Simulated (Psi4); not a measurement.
# PBE/aug-cc-pVTZ run of H3O+ (oxonium)

Aim: the vertical singlet–triplet gap of H3O+ (oxonium) at PBE/aug-cc-pVTZ, from 2 runs. The job is set up through a Python script.

Program for the calculation: Psi4 1.11.

3 further runs of the same task are left out: 3 set aside as unsound or not needed.

### Step 1. Starting point

H3O+: 4 atoms, total charge +1, spin state singlet. As SMILES, `[OH3+]`. The coordinates come from a PBE0-D4/def2-TZVP relaxation.

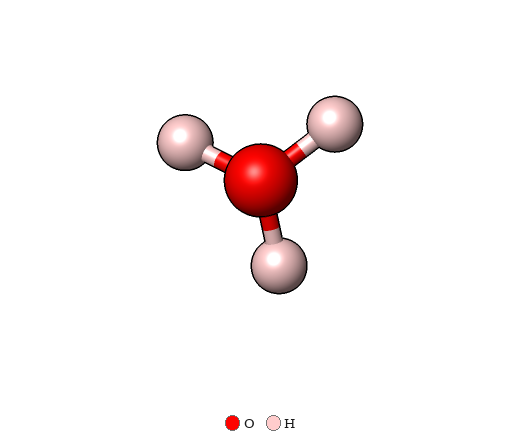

Viewed from a chosen angle; oxygen red, hydrogen pink.

### Step 2. The energy at PBE/aug-cc-pVTZ

job.py

```python
import psi4

psi4.set_memory(1600000000)
psi4.set_num_threads(1)
psi4.set_output_file('psi4.out', False)

mol = psi4.geometry("""
1 1
O      0.181970    -0.056700    -0.052760
H      0.219060     0.918440     0.015140
H     -0.408890    -0.368290    -0.767380
H      0.007860    -0.493450     0.805020
symmetry c1
no_reorient
no_com
""")

psi4.set_options({
    'basis': 'aug-cc-pVTZ',
    'puream': True,
    'e_convergence': 1e-09,
    'd_convergence': 1e-08,
    'scf_type': 'pk',
    'dft_radial_points': 99,
    'dft_spherical_points': 590,
})

e, wfn = psi4.energy("PBE", return_wfn=True)
print(f'total energy {e:.8f} hartree = {e * 27.211386:.5f} eV')
```

On the command line:

```sh
python job.py
```

psi4.out:

```text
[...]
  Running in c1 symmetry.
[...]
  Nuclear repulsion =   13.956307360664804
[...]
  Multiplicity = 1
[...]
  Nalpha       = 5
  Nbeta        = 5
[...]
    Number of basis functions: 115
[...]
   @RKS iter   1:   -76.53629180703470    2.05199e-01   5.39576e-03 ADIIS/DIIS
[...]
   @RKS iter   8:   -76.65202551012820   -4.05009e-12   1.00516e-09 DIIS
[...]
    Orbital Energies [Eh]
    ---------------------
    Doubly Occupied:
       1A    -19.186284     2A     -1.362877     3A     -0.884994
       4A     -0.884965     5A     -0.685249
[...]
  @RKS Final Energy:   -76.65202551012820
   => Energetics <=
    Nuclear Repulsion Energy =             13.9563073606648036
    One-Electron Energy =                -128.5530904331159263
    Two-Electron Energy =                  47.2726886350394295
    DFT Exchange-Correlation Energy =      -9.3279310727165026
    Empirical Dispersion Energy =           0.0000000000000000
    VV10 Nonlocal Energy =                  0.0000000000000000
    Total Energy =                        -76.6520255101281975
[...]
 Multipole Moments:
 ------------------------------------------------------------------------------------
     Multipole            Electronic (a.u.)      Nuclear  (a.u.)        Total (a.u.)
 ------------------------------------------------------------------------------------
 L = 1.  Multiply by 2.5417464519 to convert [e a0] to [Debye]
 Dipole X            :         -2.6744189            2.4071142           -0.2673046
 Dipole Y            :          0.8333474           -0.7500323            0.0833151
 Dipole Z            :          0.7753721           -0.6978759            0.0774962
 Magnitude           :                                                    0.2905148
[...]
```

Standard output:

```text
total energy -76.65202551 hartree = -2085.80785 eV
```

It took 7.5 s on 1 thread of AMD EPYC 9R45 (Zen 5), shared host; peak memory 0.68 GiB.

### Step 3. The triplet: energy and forces at UPBE/aug-cc-pVTZ

h3o.xyz

```xyz
4
H3O
O      0.181970    -0.056700    -0.052760
H      0.219060     0.918440     0.015140
H     -0.408890    -0.368290    -0.767380
H      0.007860    -0.493450     0.805020
```

calc.py

```python
import psi4

psi4.set_memory('1600 MB')
psi4.set_num_threads(1)
psi4.core.set_output_file('h3o.out', False)

with open('h3o.xyz') as f:
    atoms = ''.join(f.readlines()[2:])
molecule = psi4.geometry('1 3\n' + atoms + 'symmetry c1')

psi4.set_options({
    'reference': 'uks',
    'puream': True,
    'e_convergence': 1e-09,
    'd_convergence': 1e-08,
    'scf_type': 'pk',
    'dft_radial_points': 99,
    'dft_spherical_points': 590,
    'maxiter': 100,
})

result, w = psi4.gradient("pbe/aug-cc-pVTZ", return_wfn=True)
print('gradient / Eh bohr^-1')
print(result.np.round(6))
print(f'energy = {w.energy():.10f} Eh')
```

On the command line:

```sh
python calc.py
```

h3o.out:

```text
[...]
  Running in c1 symmetry.
[...]
  Nuclear repulsion =   13.956307360664804
[...]
  Multiplicity = 3
[...]
  Nalpha       = 6
  Nbeta        = 4
[...]
    Number of basis functions: 115
[...]
   @UKS iter   1:   -76.23567448704907    5.05816e-01   1.76898e-03 DIIS/ADIIS
[...]
   @UKS iter  10:   -76.25447718498110   -2.94165e-12   1.26144e-09 DIIS
[...]
   @S^2 Observed:                2.001237052E+00
[...]
    Orbital Energies [Eh]
    ---------------------
    Alpha Occupied:
       1A    -19.412385     2A     -1.551081     3A     -1.038560
       4A     -1.038535     5A     -0.945115     6A     -0.386811
    Alpha Virtual:
       7A     -0.300675     8A     -0.300669     9A     -0.190037
      10A     -0.170733    11A     -0.170728    12A     -0.142989
      13A     -0.102395    14A     -0.102384    15A     -0.082779
      16A     -0.072957    17A     -0.072953    18A      0.020295
      19A      0.051827    20A      0.051833    21A      0.053987
      22A      0.067038    23A      0.078413    24A      0.078416
      25A      0.153018    26A      0.153023    27A      0.209445
[...]
  @UKS Final Energy:   -76.25447718498110
   => Energetics <=
    Nuclear Repulsion Energy =             13.9563073606648036
    One-Electron Energy =                -126.6030648690986027
    Two-Electron Energy =                  45.6030019026305666
    DFT Exchange-Correlation Energy =      -9.2107215791778749
    Empirical Dispersion Energy =           0.0000000000000000
    VV10 Nonlocal Energy =                  0.0000000000000000
    Total Energy =                        -76.2544771849810985
[...]
 Multipole Moments:
 ------------------------------------------------------------------------------------
     Multipole            Electronic (a.u.)      Nuclear  (a.u.)        Total (a.u.)
 ------------------------------------------------------------------------------------
 L = 1.  Multiply by 2.5417464519 to convert [e a0] to [Debye]
 Dipole X            :          0.4935215           -0.5737000           -0.0801785
 Dipole Y            :         -0.1538170            0.1787591            0.0249421
 Dipole Z            :         -0.1430429            0.1663531            0.0233102
 Magnitude           :                                                    0.0871439
[...]
  -Total Gradient:
     Atom            X                  Y                   Z
    ------   -----------------  -----------------  -----------------
       1       -0.015173104713     0.004732787945     0.004397733183
       2       -0.034311120966    -0.128185260563    -0.001121956521
       3        0.054070050105     0.052919434425     0.109014437769
       4       -0.004586009082     0.070533130307    -0.112290148716
[...]
```

The script printed:

```text
gradient / Eh bohr^-1
[[-0.015173  0.004733  0.004398]
 [-0.034311 -0.128185 -0.001122]
 [ 0.05407   0.052919  0.109014]
 [-0.004586  0.070533 -0.11229 ]]
energy = -76.2544771850 Eh
```

It took 18 s on 1 thread of AMD EPYC 9R45 (Zen 5), shared host; peak memory 0.68 GiB.

### Step 4. Results

At PBE/aug-cc-pVTZ:

| quantity | value |
| --- | --- |
| singlet: total energy | -76.65203 Eh |
| singlet: HOMO energy | -18.65 eV |
| singlet: LUMO energy | -8.18 eV |
| singlet: HOMO–LUMO gap | 10.47 eV |
| triplet: total energy | -76.25448 Eh |
| triplet: HOMO energy (highest over α and β) | -10.53 eV |
| triplet: ⟨S²⟩ | 2.001 |
| triplet: largest force on an atom | 6.824 eV/Å |
| vertical energy of the triplet above the singlet | 10.818 eV |

In words: At this shape the triplet lies 10.82 eV (249 kcal/mol) above the singlet.
